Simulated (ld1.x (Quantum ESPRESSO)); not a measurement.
# Pseudopotential generation for V: TM, LDA (PW92)

Aim: build the potential from the settings below, then test how well it stands in for the atom: other configurations, scattering, ghost states and the plane-wave cutoff that it needs.

The numbers are computed with ld1.x (Quantum ESPRESSO) 7.5 (LDA (PW92), scalar-relativistic, spin-unpolarised reference atom).

### 1 Starting point

The settings as typed:

| Quantity | Value |
| --- | --- |
| element | vanadium (V, Z = 23) |
| type | norm-conserving Troullier–Martins (Kleinman–Bylander form) |
| frozen core | [Ar] |
| valence charge | 5 |
| reference configuration | 3d3 4s2 4p0 |
| partial waves | 4s (bound): rc 2.70 bohr; 4p (bound, empty): rc 3.80 bohr; 3d (bound): rc 2.20 bohr |
| local potential | the d channel |
| core correction | not asked for |

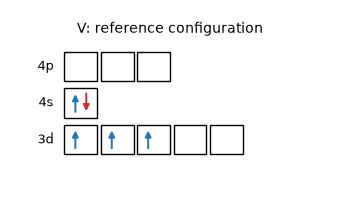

The outer shells as boxes. The arrows follow Hund's rule for the drawing; the calculation itself is spin-unpolarised.

### 2 Generation

The input, V.in:

```
 &input
   title='V', zed=23., rel=1, dft='PW', iswitch=3,
   config='[Ar] 3d3 4s2 4p0',
   nld=3, rlderiv=4.10, eminld=-2.0, emaxld=5.0, deld=0.02
 /
 &inputp
   pseudotype=2, tm=.true., lloc=2,
   nlcc=.false.,
   file_pseudopw='V.UPF', file_wfcaegen='ae.wfc', file_wfcncgen='nc.wfc', file_beta='beta', file_chi='chi'
 /
3
4S  1  0   2.00   0.00  2.70  2.70  0.0
4P  2  1   0.00   0.00  3.80  3.80  0.0
3D  3  2   3.00   0.00  2.20  2.20  0.0
 &test
   configts(1)='3d3 4s2 4p0'
 /
```

Command:

```sh
$ ld1.x < V.in > V.out
```

What the program wrote to V.out (without the banner and most projector matrices):

```text
     Program LD1 v.7.5
     --------------------------- All-electron run ----------------------------

     V
     scalar relativistic calculation

     atomic number is 23.00
     dft =PW   lsd =0 sic =0 latt =0  beta=0.20 tr2=1.0E-14
     Exchange-correlation= PW
                           (   1   4   0   0   0   0   0)
     mesh =1181 r(mesh) = 100.93793 a.u. xmin = -7.00 dx = 0.01250
     1 Ry =  13.60569312 eV, c = 137.03599908

     n l     nl                  e(Ry)          e(Ha)          e(eV)
     1 0     1S 1( 2.00)      -393.3018      -196.6509     -5351.1432
     2 0     2S 1( 2.00)       -44.1781       -22.0891      -601.0737
     2 1     2P 1( 6.00)       -36.9566       -18.4783      -502.8208
     3 0     3S 1( 2.00)        -5.1326        -2.5663       -69.8320
     3 1     3P 1( 6.00)        -3.2309        -1.6155       -43.9590
     3 2     3D 1( 3.00)        -0.3955        -0.1978        -5.3816
     4 0     4S 1( 2.00)        -0.3562        -0.1781        -4.8463
     4 1     4P 1( 0.00)        -0.1122        -0.0561        -1.5260

     final scf error:  4.4E-16 reached in  27 iterations

     Etot =   -1894.122584 Ry,    -947.061292 Ha,  -25770.850618 eV

     Ekin =    1910.642818 Ry,     955.321409 Ha,   25995.619856 eV
     Encl =   -4512.273724 Ry,   -2256.136862 Ha,  -61392.611574 eV
     Eh   =     793.757732 Ry,     396.878866 Ha,   10799.624112 eV
     Exc  =     -86.249411 Ry,     -43.124705 Ha,   -1173.483012 eV

     normalization and overlap integrals

     s(1S/1S) =  1.000000  <r> =   0.0666  <r2> =    0.0060  r(max) =   0.0435
     s(2S/2S) =  1.000000  <r> =   0.3091  <r2> =    0.1129  r(max) =   0.2565
     s(2P/2P) =  1.000000  <r> =   0.2745  <r2> =    0.0929  r(max) =   0.2074
     s(3S/3S) =  1.000000  <r> =   0.9504  <r2> =    1.0435  r(max) =   0.8204
     s(3P/3P) =  1.000000  <r> =   1.0180  <r2> =    1.2240  r(max) =   0.8411
     s(3D/3D) =  1.000000  <r> =   1.4459  <r2> =    2.8358  r(max) =   0.8843
     s(4S/4S) =  1.000000  <r> =   3.3230  <r2> =   12.7755  r(max) =   2.7237
     s(4P/4P) =  1.000000  <r> =   4.6229  <r2> =   25.2671  r(max) =   3.6310

     ------------------------ End of All-electron run ------------------------

     --------------------- Generating NC pseudopotential ---------------------

      Generating local pot.: lloc=2, matching radius rcloc =   2.2000

      Wfc   4S  rcut= 2.690  Using Troullier-Martins method

      Wfc   4P  rcut= 3.817  Using Troullier-Martins method

     ------------------- End of pseudopotential generation -------------------

     [... the all-electron block is printed once more ...]


     Computing logarithmic derivative in   4.08890
     Computing logarithmic derivative in   4.08890
     Computing the partial wave expansion
     R is outside the sphere for l=    0 j= 0.00
     R is outside the sphere for l=    1 j= 0.00
       no projector for channel:   2

     ---------------------- Testing the pseudopotential ----------------------

     V
     scalar relativistic calculation

     atomic number is 23.00   valence charge is  5.00
     dft =PW   lsd =0 sic =0 latt =0  beta=0.20 tr2=1.0E-14
     mesh =1181 r(mesh) = 100.93793 xmin = -7.00 dx = 0.01250

     n l     nl             e AE (Ry)        e PS (Ry)    De AE-PS (Ry)
     3 2     3D   1( 3.00)       -0.39554       -0.39554        0.00000
     1 0     4S   1( 2.00)       -0.35620       -0.35620        0.00000
     2 1     4P   1( 0.00)       -0.11216       -0.11216        0.00000

     eps = 5.2E-15  iter = 14

     Etot =   -1894.122584 Ry,    -947.061292 Ha,  -25770.850618 eV
     Etotps =   -11.626126 Ry,      -5.813063 Ha,    -158.181504 eV

     Ekin =      19.388745 Ry,       9.694372 Ha,     263.797314 eV
     Encl =     -39.312857 Ry,     -19.656428 Ha,    -534.878668 eV
     Ehrt =      10.636452 Ry,       5.318226 Ha,     144.716305 eV
     Ecxc =      -2.974262 Ry,      -1.487131 Ha,     -40.466891 eV
     Epseu=       0.635795 Ry,       0.317898 Ha,       8.650436 eV

     ---------------------- End of pseudopotential test ----------------------
```

Wall time 1.7 s (1 thread of Neoverse-V1, shared host). This counts the later configuration tests of the new file too.

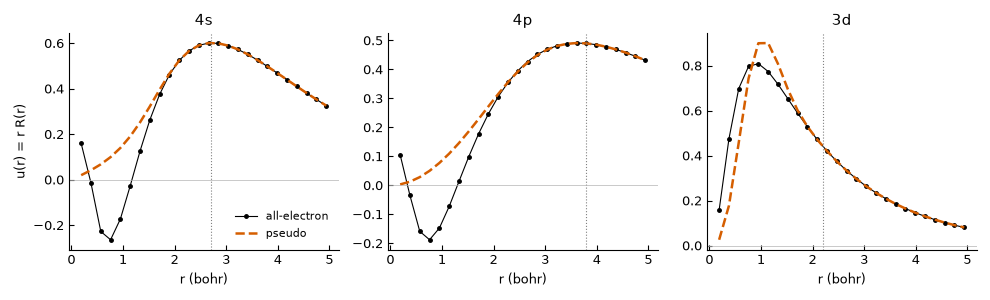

All-electron and pseudo partial waves (4s, 4p, 3d), with the matching radii dotted. The curves join 26 sampled radii, too few to resolve the innermost nodes.

(Part 1 of 2 ends here.)
